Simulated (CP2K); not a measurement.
**GFN1-xTB run of BeF2 (SMILES [F][Be][F])**

Aim: the energy difference between two shapes of BeF2 at GFN1-xTB, from 2 runs. 

The calculation is run with CP2K 2026.2.

3 further runs of the same task are left out: 1 that didn't finish, 2 set aside as unsound or not needed.

**1. Starting point**

BeF2 has 3 atoms, charge 0, and is taken as a singlet. SMILES: `[F][Be][F]`. The shape comes from GFN2-xTB, which is rough for such elements, and wasn't checked as a minimum.

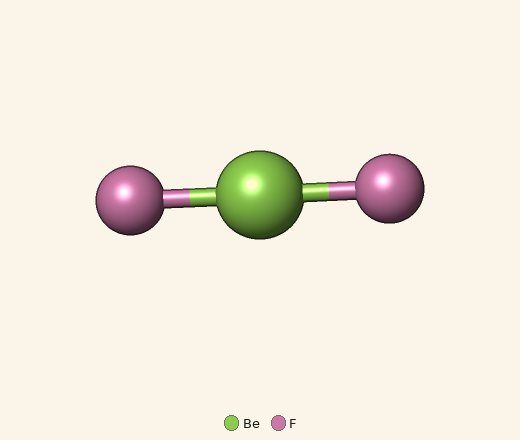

Viewed from a chosen angle; beryllium green, fluorine pink.

**2. Energy and forces at GFN1-xTB**

File molecule.xyz:

```xyz
3

Be    -0.002860    -0.001640    -0.000220
F     -0.015000    -0.019520     1.368760
F      0.017860     0.021150    -1.368540
```

File job.inp:

```
&global
  project job
  run_type ENERGY_FORCE
  print_level MEDIUM
&end

&force_eval
  method QUICKSTEP
  &dft
    &qs
      method XTB
      eps_default 1.0E-10
      &xtb
        gfn_type TBLITE
        &tblite
          method GFN1
        &end
        check_atomic_charges F
      &end
    &end
    &poisson
      periodic NONE
      poisson_solver ANALYTIC
    &end
    &scf
      scf_guess ATOMIC
      eps_scf 1.0E-07
      max_scf 150
      added_mos 2
      &diagonalization
        algorithm STANDARD
      &end
      &mixing
        method DIRECT_P_MIXING
        alpha 0.4
      &end
      &smear ON
        method FERMI_DIRAC
        electronic_temperature [K] 300
      &end
    &end
    &print
      &moments
        periodic F
        reference COM
        max_moment 1
      &end
      &mo ON
        energies T
        occupation_numbers T
        ndigits 6
        &each
          qs_scf 0
        &end
        add_last NUMERIC
      &end
      &hirshfeld OFF
      &end
    &end
  &end
  &subsys
    &cell
      abc 10 10 12.7
      periodic NONE
    &end
    &topology
      coord_file_name molecule.xyz
      coord_file_format XYZ
      &center_coordinates
      &end
    &end
  &end
  &print
    &forces ON
    &end
  &end
&end
```

Run with:

```sh
$ OMP_NUM_THREADS=1 cp2k.psmp job.inp > job.out
```

The log of the run:

```text
CP2K| version string:                                       CP2K version 2026.2
[...]
 GLOBAL| Method name                                                        CP2K
[...]
 GLOBAL| Run type                                                   ENERGY_FORCE
[...]
                             - Atoms:                                          3
[...]
                             - Spherical basis functions:                     12
[...]
 Number of electrons:                                                         16
[...]
  *** SCF run converged in    12 steps ***
[...]
  Fermi energy:                                                -0.27706373355706
[...]
 TB_DIPOLE| Moment [Debye]         -0.01757383      -0.01004930      -0.00229349
 TB_DIPOLE| Derivative [a.u.]       0.00000000       0.00000000       0.00000000
[...]
 ENERGY| Total FORCE_EVAL ( QS ) energy [hartree]            -11.129366112621833
 FORCES| Atomic forces [hartree/bohr]
 FORCES|   Atom     x               y               z               |f|
 FORCES|      1  4.90843630E-05  2.56372334E-05  3.10999882E-04   3.15891546E-04
 FORCES|      2 -1.13547904E-04 -1.22658676E-04  7.21873535E-03   7.22067022E-03
 FORCES|      3  6.44635407E-05  9.70214424E-05 -7.52973524E-03   7.53063619E-03
 FORCES| Sum    -3.25260652E-19  2.71050543E-19 -1.21430643E-17
 FORCES| Total atomic force                                       1.21504434E-17
[...]
```

Wall time 0.87 s (1 thread of Intel Xeon Platinum 8375C at 2.90GHz (Ice Lake), shared host); peak memory 0.19 GiB.

**3. The distorted shape, same level**

File molecule.xyz:

```xyz
3

Be     0.106036     0.112141     0.078615
F     -0.007769    -0.229393     1.448117
F     -0.173775     0.082324    -1.333668
```

File run.inp:

```
&global
  project_name run
  run_type ENERGY_FORCE
  print_level MEDIUM
&end

&force_eval
  method QUICKSTEP
  &dft
    charge 0
    multiplicity 1
    ! Quickstep
    &qs
      method XTB
      eps_default 1.0E-10
      &xtb
        gfn_type TBLITE
        &tblite
          method GFN1
        &end
        check_atomic_charges F
      &end
    &end
    &poisson
      periodic NONE
      poisson_solver ANALYTIC
    &end
    ! SCF settings
    &scf
      scf_guess ATOMIC
      eps_scf 1.0E-07
      max_scf 150
      added_mos 2
      &diagonalization
        algorithm STANDARD
      &end
      &mixing
        method DIRECT_P_MIXING
        alpha 0.4
      &end
      &smear ON
        method FERMI_DIRAC
        electronic_temperature [K] 300
      &end
    &end
    &print
      &moments
        periodic F
        reference COM
        max_moment 1
      &end
      &mo ON
        energies T
        occupation_numbers T
        ndigits 6
        &each
          qs_scf 0
        &end
        add_last NUMERIC
      &end
      &hirshfeld OFF
      &end
    &end
  &end
  &subsys
    &cell
      abc [angstrom] 10.3 10.3 12.8
      periodic NONE
    &end
    &topology
      coord_file_name molecule.xyz
      coord_file_format XYZ
      &center_coordinates
      &end
    &end
  &end
  ! extra output
  &print
    &forces ON
    &end
  &end
&end
```

Run with:

```sh
$ OMP_NUM_THREADS=1 cp2k.psmp run.inp > run.out
```

The log of the run:

```text
CP2K| version string:                                       CP2K version 2026.2
[...]
 GLOBAL| Method name                                                        CP2K
[...]
 GLOBAL| Run type                                                   ENERGY_FORCE
[...]
                             - Atoms:                                          3
[...]
                             - Spherical basis functions:                     12
[...]
 Number of electrons:                                                         16
[...]
  *** SCF run converged in    15 steps ***
[...]
  Fermi energy:                                                -0.32059729244279
[...]
 TB_DIPOLE| Moment [Debye]          0.81865365       0.76504328       0.13207382
 TB_DIPOLE| Derivative [a.u.]       0.00000000       0.00000000       0.00000000
[...]
 ENERGY| Total FORCE_EVAL ( QS ) energy [hartree]            -11.125623618002887
 FORCES| Atomic forces [hartree/bohr]
 FORCES|   Atom     x               y               z               |f|
 FORCES|      1 -1.11044217E-02 -8.97295504E-03 -1.00784828E-02   1.74756379E-02
 FORCES|      2  3.52682109E-03  6.50736051E-03 -1.83828156E-02   1.98169653E-02
 FORCES|      3  7.57760064E-03  2.46559453E-03  2.84612983E-02   2.95557895E-02
 FORCES| Sum    -6.07153217E-18  1.77809156E-17 -2.08166817E-17
 FORCES| Total atomic force                                       2.80420880E-17
[...]
```

It took 0.99 s on 1 thread of Intel Xeon Platinum 8375C at 2.90GHz (Ice Lake), shared host; peak memory 0.19 GiB.

**4. Results**

At GFN1-xTB:

| quantity | value |
| --- | --- |
| first shape: total energy | -11.12937 Eh |
| first shape: dipole moment (from atomic charges alone) | 0.02 D |
| first shape: HOMO energy | -13.80 eV |
| first shape: LUMO energy | -6.64 eV |
| first shape: HOMO–LUMO gap | 7.15 eV |
| first shape: largest force on an atom | 0.387 eV/Å |
| distorted shape: total energy | -11.12562 Eh |
| distorted shape: dipole moment (from atomic charges alone) | 1.13 D |
| distorted shape: HOMO energy | -13.67 eV |
| distorted shape: LUMO energy | -7.83 eV |
| distorted shape: HOMO–LUMO gap | 5.85 eV |
| distorted shape: largest force on an atom | 1.520 eV/Å |
| energy change with the atoms displaced | 0.102 eV |

What this shows: With the atoms displaced the energy rises by 0.10 eV (9.8 kJ/mol). The first shape isn't relaxed at this level, so the change isn't measured from a minimum. The largest force (first shape) is 0.39 eV/Å: the shape isn't a stationary point for this species at this level. The dipole (distorted shape) comes from point charges on the atoms alone, without atomic dipoles, so it is partial.
